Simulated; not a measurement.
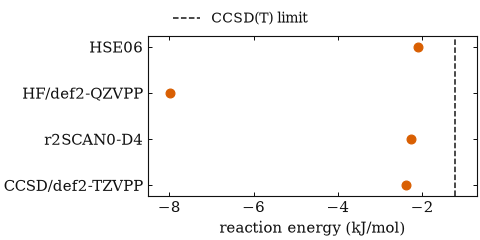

Electronic reaction energy of BHSeCl₂ (ClB(Cl)[SeH]) + HBr (Br) → BBrCl₂ (ClB(Cl)Br) + H₂Se ([SeH2]) (SMILES in brackets) at several levels (functionals in def2-TZVPP unless a basis is named), isolated molecules at PBE0-D4 triple-zeta geometries, minima by their frequencies, no zero-point or thermal terms. The line is frozen-core CCSD(T) at the basis limit (MP2 extrapolated from triple and quadruple zeta, plus CCSD(T) less MP2 in a smaller set). No dispersion term is added to HSE06. The distance of CCSD/def2-TZVPP to the limit includes basis error.

**Which level comes closest to the line (CCSD(T) limit), and which misses most?**

Closest HSE06 (−2.1 kJ/mol), against −1.2 kJ/mol; farthest HF/def2-QZVPP (−8.0 kJ/mol).

**What do zero-point energy and temperature add?**

Zero-point change −1.0 kJ/mol; at 298.15 K and 1 bar the CCSD(T) limit plus thermal terms gives an enthalpy of reaction of −2.3 and a free energy of −4.4 kJ/mol (harmonic PBE0-D4 modes, ideal gas).

Caveats: no scalar relativity up to krypton; outer-core shells are correlated without core-valence functions, which makes the correlated values less sure.
